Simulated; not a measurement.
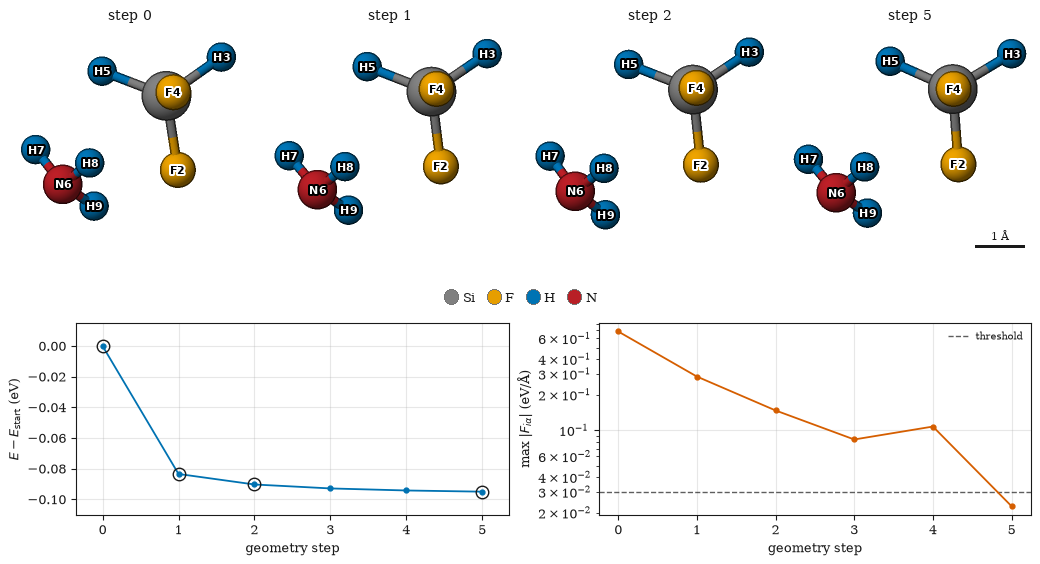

Frames of a relaxation of SiNH$_{5}$F$_{2}$, marked on the history of the run. A ball-and-stick model, seen from a free direction.

The run was meant to prepare an end point of a later path (reaction) calculation, from a guessed geometry; whether the relaxed structure still is that end point isn't judged here.

Computed with RKS B3LYP/def2-SVP. (no spin polarisation; force threshold 0.03 eV/Å; at most 50 steps)

Question: What happens along the run?

Answer: The atom that moves furthest after the best rigid fit is an H atom (0.29 Å). By element the largest moves are H 0.29 Å, N 0.25 Å, Si 0.21 Å, F 0.15 Å. Among the contacts that change: H–N 1.035 → 1.021 Å, F–Si 1.607 → 1.619 Å. Among the angles between lasting bonds that change: H–N–H 108.9° → 106.3°, H–N–H 109.3° → 106.7°, H–Si–H 112.4° → 114.4°. The energy falls by 0.095 eV in 5 geometry steps. Largest force component: 0.69 eV/Å at the start, 0.023 eV/Å at the end. The run took 11 s on 2 threads of Arm Neoverse V1, on a shared host, peak memory 0.16 GiB. From step 0 to 1: an H atom moves most (0.20 Å), energy −0.083 eV. From step 1 to 2: an H atom moves most (0.13 Å), energy −0.007 eV. From step 2 to 5: an H atom moves most (0.09 Å), energy −0.005 eV.
